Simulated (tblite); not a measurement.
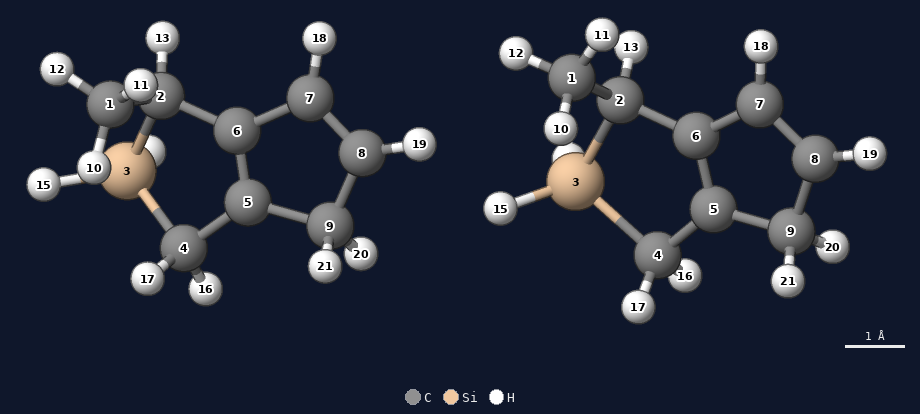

Two geometries of C8H12Si, drawn at one scale. One is the start of a relaxation, the other its converged end. A ball-and-stick model, seen from a free direction.

Method: GFN2-xTB geometry optimisation, gas phase (tblite 0.8.0). 

Which one is relaxed?

Answer. The right one is the relaxed one. After 106 geometry steps the energy has fallen by 89.7 kJ/mol. The largest moves after the best rigid fit, 0.93 Å, are those of H atoms. Largest moves by element: H 0.93 Å, C 0.46 Å, Si 0.32 Å. Some distances before and after: C–Si 1.831 → 1.917 Å, C–C 1.262 → 1.344 Å, C–C 1.504 → 1.449 Å, C–Si 1.871 → 1.924 Å. Among the angles between lasting bonds that change: C–C–Si 106.7° → 114.4°, C–C–H 116.3° → 109.5°, C–C–C 105.1° → 111.1°. Among other motions, torsion angles change about C–Si by about 25°, C–C by about 25°, C–Si by about 20°. The run took 1.6 s on 1 thread of Arm Neoverse N1, on a shared host.
